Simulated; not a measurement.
Single-point calculation, with input and output: C5H10O2

- system: C5H10O2, SMILES CC(C)CC(=O)O
- method: HF/STO-3G, RHF

The geometry comes from this level: PBE0-D4/def2-TZVP.

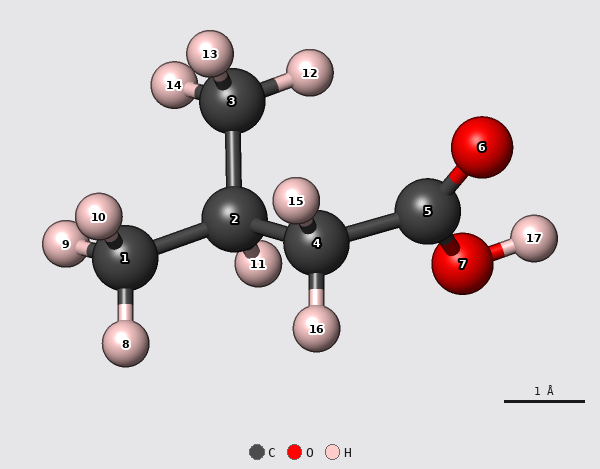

Fig. 1: The structure as given in the input (ball-and-stick view, seen at a tilt; atoms are numbered from 1 in the order of the input). Bond lengths as drawn: C–C 1.50 to 1.53 Å, C–H 1.09 to 1.10 Å, C–O 1.20 to 1.35 Å and H–O 0.97 Å.

Input file
```yaml
crystal:
  periodic: [false, false, false]
  atoms:
    - {symbol: C, position_ang: [-0.129510, -1.584240, -1.207240]}
    - {symbol: C, position_ang: [0.267210, -0.511870, -0.204740]}
    - {symbol: C, position_ang: [1.205350, 0.507650, -0.833160]}
    - {symbol: C, position_ang: [-0.987490, 0.161940, 0.358900]}
    - {symbol: C, position_ang: [-0.690550, 1.195720, 1.403390]}
    - {symbol: O, position_ang: [-0.963110, 2.363600, 1.337770]}
    - {symbol: O, position_ang: [-0.056820, 0.667260, 2.468760]}
    - {symbol: H, position_ang: [-0.778860, -2.337150, -0.753310]}
    - {symbol: H, position_ang: [0.752260, -2.094500, -1.601980]}
    - {symbol: H, position_ang: [-0.665870, -1.145620, -2.054450]}
    - {symbol: H, position_ang: [0.787420, -0.992880, 0.630470]}
    - {symbol: H, position_ang: [1.523410, 1.266940, -0.114480]}
    - {symbol: H, position_ang: [0.716600, 1.023940, -1.665030]}
    - {symbol: H, position_ang: [2.102620, 0.020750, -1.222130]}
    - {symbol: H, position_ang: [-1.546440, 0.657370, -0.437100]}
    - {symbol: H, position_ang: [-1.634650, -0.596700, 0.810720]}
    - {symbol: H, position_ang: [0.098450, 1.397770, 3.083600]}
basis:
  gaussian:
    orbitals: STO-3G
hamiltonian:
  xc: hf
accuracy: high
output: {orbitals: {seedname: orbitals}}
```

Hardware: 1 thread of Arm Neoverse V1, 24 GiB of memory available, shared host.

Run as:
```bash
dft run input.yaml --threads 1 --pin off --max-ram 3480MiB --events-out events.jsonl --progress --plain --runs-dir runs
```

Output
```
Functional definition: HF
  name "HF"
  exchange = exact_x
  correlation = 0
1046 factors; integrals over basis functions are off by at most 5.1e-9 eV
mean field evaluation 1: about -9261.3476 eV, gradient 3.8e1 eV
mean field evaluation 2: about -9261.7701 eV, gradient 3.8e1 eV
mean field evaluation 4: about -9266.6156 eV, gradient 3.2e0 eV
mean field evaluation 8: about -9266.6865 eV, gradient 2.3e-2 eV
mean field -9266.68123367 eV, -340.5442541551 hartree, gradient 1.3e-8 eV, S^2 0.000000; 0 other end points of the search recorded, 0 dependent functions left out
reference -9266.68123367 eV, -340.5442541551 hartree; 28, 28 occupied and 17, 17 virtual orbitals, 1046 factors
Total energy: -9266.68123367 eV, -340.5442541551 hartree
```

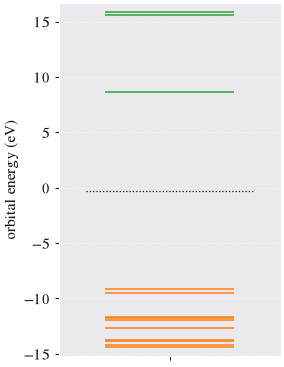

Fig. 2: Orbital energies near the frontier; the dotted line parts filled from empty levels, and levels within 0.02 eV of each other stand side by side. Highest filled −9.15 eV, lowest empty 8.63 eV, 17.78 eV apart.

Results in brief

```json
{"quantity": "outcome", "value": "converged"}
{"quantity": "total energy", "value": "−340.544254 hartree"}
{"quantity": "basis functions", "value": "45"}
{"quantity": "SCF solution under orbital rotations", "value": "stable"}
{"quantity": "HOMO", "value": "−9.15 eV"}
{"quantity": "LUMO", "value": "8.63 eV"}
{"quantity": "wall time", "value": "1.1 s"}
{"quantity": "peak memory", "value": "0.1 GiB"}
```
